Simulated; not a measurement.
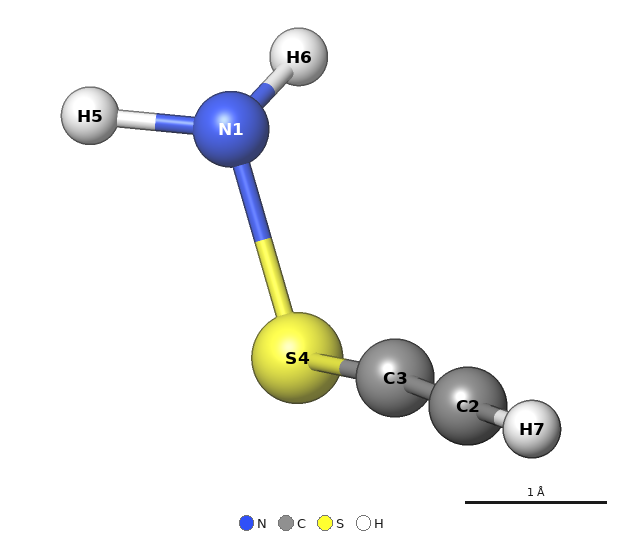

The atoms are numbered. The computed structure is the end point of a PBE0-D4/def2-TZVP optimisation. No frequency run is at hand to confirm it as a minimum.

List the bonds and their lengths.

```json
{"bond": "N1–S4", "length (Å)": "1.693"}
{"bond": "N1–H5", "length (Å)": "1.010"}
{"bond": "N1–H6", "length (Å)": "1.010"}
{"bond": "C2–C3", "length (Å)": "1.206"}
{"bond": "C2–H7", "length (Å)": "1.064"}
{"bond": "C3–S4", "length (Å)": "1.678"}
```

The PBE0-D4/def2-TZVP run behind this (7 atoms in its input) needed 18 s (wall time) on 2 threads of Arm Neoverse V2. The host was shared, so the time is rough. The program was a development build.
